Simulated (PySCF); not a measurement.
# triplet CHCl2F at 6 levels

We compute a comparison of 6 runs (UHF/3-21G, UB3LYP/6-31G*, UB3LYP/def2-SVPD, UBHLYP/def2-SVPD, UBLYP/def2-SVPD, UM06-2X/def2-SVPD) of triplet CHCl2F. Input form: a Python script.

The calculation is run with PySCF 2.14.0.

2 further runs of the same task are left out: 2 set aside as unsound or not needed. Runs told in other sessions of the task aren't counted.

**1. Starting point**

The species is CHCl2F (5 atoms), meant as a triplet with charge 0. SMILES of the parent species: `FC(Cl)Cl`. The shape is that of a PBE0-D4/def2-TZVP optimisation. That shape belongs to the parent species and isn't relaxed for this state.

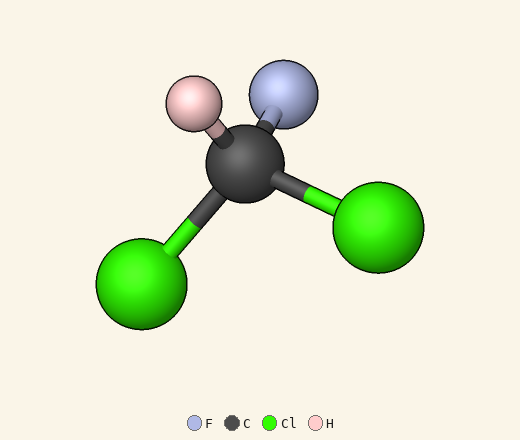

Viewed from a chosen angle; fluorine light blue, carbon dark grey, chlorine green, hydrogen pink.

**2. The energy at UHF/3-21G (run 1)**

The input, input.py:

```python
from pyscf import gto

mol = gto.M(
    atom=[
    ('F', (-0.590600, 0.132500, 1.230400)),
    ('C', (0.006400, 0.099400, 0.030700)),
    ('Cl', (1.459900, -0.886800, 0.126900)),
    ('Cl', (-1.120400, -0.525200, -1.167100)),
    ('H', (0.294600, 1.106400, -0.262500)),
],
    basis='3-21g',
    max_memory=1860,
    verbose=4,
    spin=2,
    charge=0,
)

myscf = mol.UHF()
myscf.conv_tol = 1e-10
myscf.kernel()
if not myscf.converged:
    myscf = myscf.newton().run(myscf.mo_coeff, myscf.mo_occ)

e_final = myscf.e_tot
print('Final energy', e_final)
```

Launch:

```bash
OMP_NUM_THREADS=1 python input.py
```

The program printed:

```text
PySCF version 2.14.0

[... 40 lines left out ...]
WARN: HOMO 0.0902251050363891 >= LUMO -0.377947721430111
[... 86 lines left out ...]
converged SCF energy = -1051.39208340607  <S^2> = 2.0329764  2S+1 = 3.0219043
Final energy -1051.3920834060682
```

Wall time 0.54 s (1 thread of AMD EPYC 9R45 (Zen 5), shared host); peak memory 0.12 GiB.

**3. The energy at UB3LYP/6-31G(d) (spherical functions) (run 2)**

The input, calc.py:

```python
from pyscf import gto, dft

mol = gto.M(
    atom=[
    ('F', (-0.590600, 0.132500, 1.230400)),
    ('C', (0.006400, 0.099400, 0.030700)),
    ('Cl', (1.459900, -0.886800, 0.126900)),
    ('Cl', (-1.120400, -0.525200, -1.167100)),
    ('H', (0.294600, 1.106400, -0.262500)),
],
    spin=2,
    max_memory=1860,
    verbose=4,
    charge=0,
    basis='6-31g*',
)

ks = dft.UKS(mol, xc='b3lyp')
ks.conv_tol = 1e-10
ks.grids.level = 5
ks.kernel()
if not ks.converged:
    ks = ks.newton().run(ks.mo_coeff, ks.mo_occ)

e_tot = ks.e_tot
print('E = %.10f Eh' % e_tot)
```

Launch:

```bash
OMP_NUM_THREADS=1 python calc.py
```

The program printed:

```text
PySCF version 2.14.0

[... 61 lines left out ...]
[... the frontier-level lines of each cycle are left out ...]
[... 23 lines left out ...]
[... 23 lines left out ...]
[... 23 lines left out ...]
[... 23 lines left out ...]
[... 1 line left out ...]
cycle= 18 E= -1058.65879767766  delta_E= 1.18e-10  |g|= 3.03e-06  |ddm|= 0.000291


cycle= 19 E= -1058.65879767764  delta_E= 2.27e-11  |g|= 3.3e-06  |ddm|= 7.95e-05


Extra cycle  E= -1058.65879767755  delta_E= 8.55e-11  |g|= 1.16e-05  |ddm|= 6.24e-05
converged SCF energy = -1058.65879767755  <S^2> = 2.0047943  2S+1 = 3.0031945
E = -1058.6587976775 Eh
```

It took 12 s on 1 thread of AMD EPYC 9R45 (Zen 5), shared host; peak memory 0.37 GiB.

Runs 3 to 5 aren't shown in full; the table further down has their settings and results.

**4. A single-point energy at UM06-2X/def2-SVPD (run 6)**

The input, geometry.xyz:

```xyz
5

F     -0.590600     0.132500     1.230400
C      0.006400     0.099400     0.030700
Cl     1.459900    -0.886800     0.126900
Cl    -1.120400    -0.525200    -1.167100
H      0.294600     1.106400    -0.262500
```

The input, run.py:

```python
from pyscf import gto, dft

molecule = gto.M(
    atom='geometry.xyz',
    spin=2,
    verbose=4,
    max_memory=1860,
    basis='def2-svpd',
)

myscf = dft.UKS(molecule, xc='m06-2x')
myscf.grids.level = 5
myscf.conv_tol = 1e-10
myscf.kernel()
if not myscf.converged:
    myscf = myscf.newton().run(myscf.mo_coeff, myscf.mo_occ)

e_final = myscf.e_tot
print('Final energy', e_final)
```

Launch:

```bash
OMP_NUM_THREADS=1 python run.py
```

The program printed:

```text
PySCF version 2.14.0

[... 73 lines left out ...]
[... the frontier-level lines of each cycle are left out ...]
[... 29 lines left out ...]
[... 29 lines left out ...]
[... 29 lines left out ...]
[... 29 lines left out ...]
[... 1 line left out ...]
cycle= 24 E= -1058.21149030901  delta_E= -4.44e-10  |g|= 6.4e-06  |ddm|= 5.02e-05


cycle= 25 E= -1058.211490309  delta_E= 1.34e-11  |g|= 6.39e-06  |ddm|= 4.32e-06


Extra cycle  E= -1058.21149030945  delta_E= -4.52e-10  |g|= 6.66e-06  |ddm|= 5.04e-05
converged SCF energy = -1058.21149030945  <S^2> = 2.0083768  2S+1 = 3.0055793
Final energy -1058.2114903094528
```

Run time: 44 s. Hardware: 1 thread of AMD EPYC 9R45 (Zen 5), shared host; peak memory 0.6 GiB.

**5. Overview of the runs**

```
run                                level  integration grid   energy (Eh)  dipole moment (D)  HOMO energy (eV)   ⟨S²⟩  wall time
  1                            UHF/3-21G                 –  -1051.392083               1.77             -5.67  2.033     0.54 s
  2  UB3LYP/6-31G* (spherical functions)                 5  -1058.658798               1.19             -2.24  2.005       12 s
  3                     UB3LYP/def2-SVPD                 5  -1058.353476               1.14             -2.76  2.006       16 s
  4                     UBHLYP/def2-SVPD                 5  -1058.226074               1.19             -3.72  2.015       21 s
  5                      UBLYP/def2-SVPD                 5  -1058.308814               1.05             -1.86  2.003       13 s
  6                    UM06-2X/def2-SVPD                 5  -1058.211490               1.21             -3.64  2.008       44 s
```

**6. Outcome**

| quantity | value |
| --- | --- |
| run 6: total energy | -1058.21149 Eh |
| run 6: dipole moment | 1.21 D |
| run 6: HOMO energy (highest over α and β) | -3.64 eV |
| run 6: ⟨S²⟩ | 2.008 |

The dipole moment (its size) runs from 1.05 D (UBLYP/def2-SVPD) to 1.77 D (UHF/3-21G). The two ends differ in method and basis. Totals of different functionals can't be ranked against each other. All runs together took 1.8 min, the longest 44 s.
